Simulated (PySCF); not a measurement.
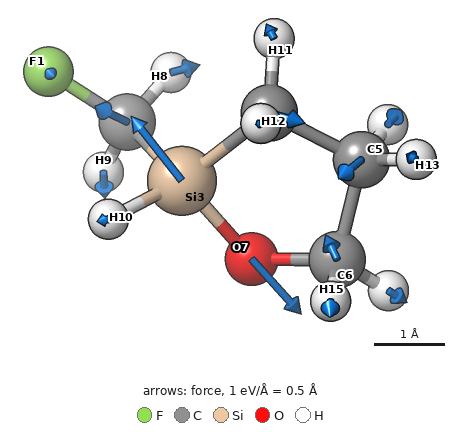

Starting geometry of C4H9FOSi with the computed forces as blue arrows. The picture is a ball-and-stick view, seen at a tilt.

The start comes from GFN2-xTB. Its atoms were then displaced at random by about 0.01 Å.

Level of theory: PBE0-D3(BJ)/def2-SVP geometry optimisation, gas phase (PySCF 2.14.0, density-fitted response routines). 

Question: What follows when this structure is relaxed?

Answer: It isn't relaxed: the largest force vector, on the Si atom, is 2.41 eV/Å. The final displacements have little in common with the starting forces (cosine between the two patterns 0.10). Over 10 geometry steps the energy falls by 5.88 kcal/mol. The largest move after the best rigid fit is that of the F atom, 0.47 Å. Largest moves by element: F 0.47 Å, H 0.42 Å, O 0.19 Å, C 0.12 Å, Si 0.09 Å. Near-neighbour distances that change, for instance: O–Si 1.612 → 1.684 Å, C–H 1.073 → 1.103 Å, C–Si 1.921 → 1.894 Å, C–C 1.564 → 1.538 Å. Bond angles that change, for instance: Si–C–H 119.6° → 115.0°, F–C–H 104.6° → 109.2°, Si–C–H 115.0° → 110.8°.

Time and hardware: the PBE0-D3(BJ)/def2-SVP geometry optimisation behind this (16 atoms in its input) needed 1.8 min of wall time on one thread of Arm Neoverse V2, with a peak memory of 0.59 GiB. The host was shared, so the time is rough.
